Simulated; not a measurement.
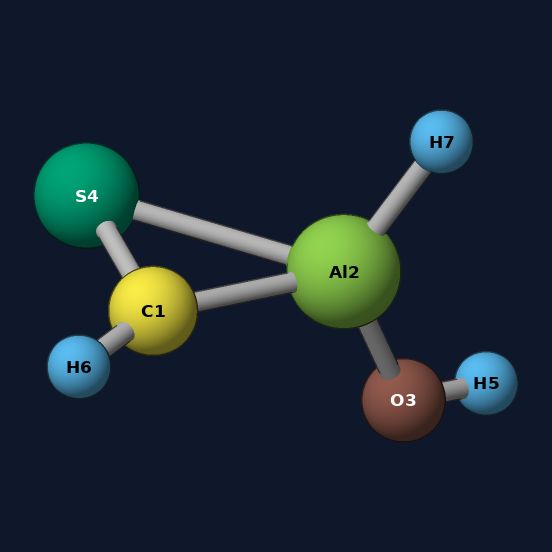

The questions are on Mulliken charges. The computed structure is the end point of a PBE-D4/def2-SVP optimisation. No frequency run is at hand to confirm it as a minimum. Level of theory: RKS PBE-D4/def2-SVP.

List the Mulliken charges.

```tsv
atom	value (e)
C1	−0.21
Al2	0.56
O3	−0.41
S4	−0.05
H5	0.18
H6	0.09
H7	−0.15
```

Mulliken values depend strongly on the basis set and can even reverse the polarity of a bond.

Timing: the run behind this (7 atoms in its input) took 23 s (wall time) on 2 threads of Arm Neoverse V2. The host was shared, so the time is rough. The program was a development build.
